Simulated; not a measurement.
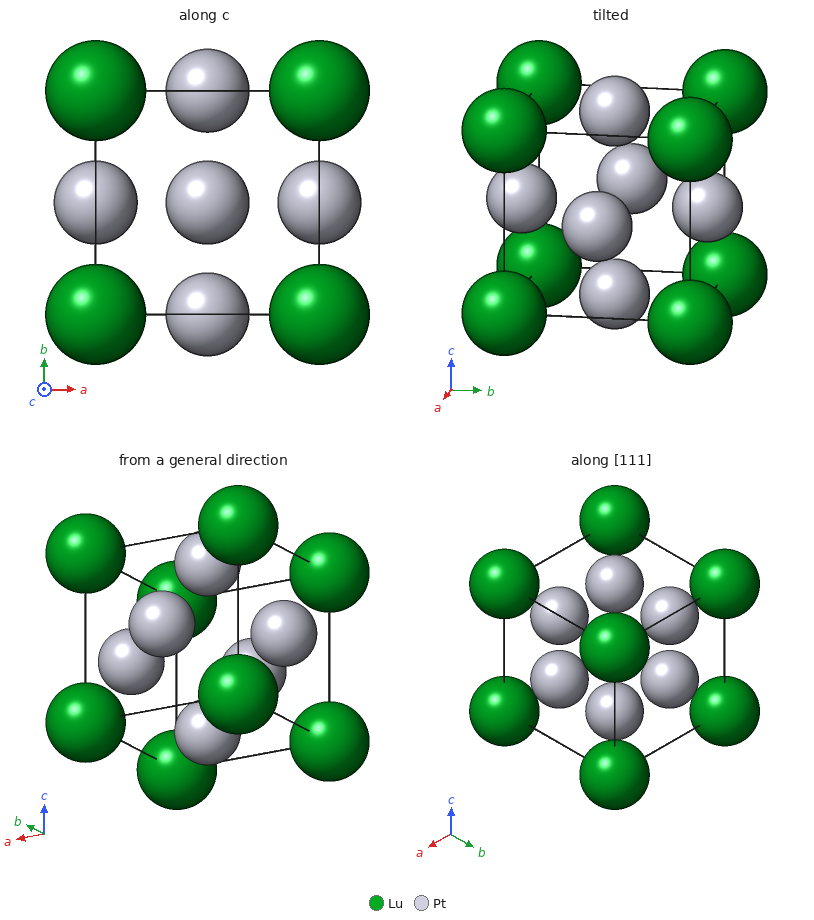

View along the c axis, slightly off an axis, from a general direction and along [111], drawn as a spheres-only model. The conventional unit cell is drawn as a box.

What composition does the cell have?

LuPt3. The cell holds 1 Lu, 3 Pt, counting shared atoms by their share.

What lattice type does the structure have?

Primitive cubic.

Which space group does it belong to?

Pm-3m (No. 221), with Lu on 1a and Pt on 3c.

To which structure type does it belong?

Cu₃Au (L1₂) type.

The model was built from a structure type known for this compound. Earlier steps of the study may have refined or changed the cell and positions. The program was used for an electronic-structure calculation on it.

Time and hardware: the PBEsol single point with spin-orbit coupling behind this needed 3.3 s of wall time on 8 threads of AMD EPYC 9R45 (Zen 5). Shared host; development build.
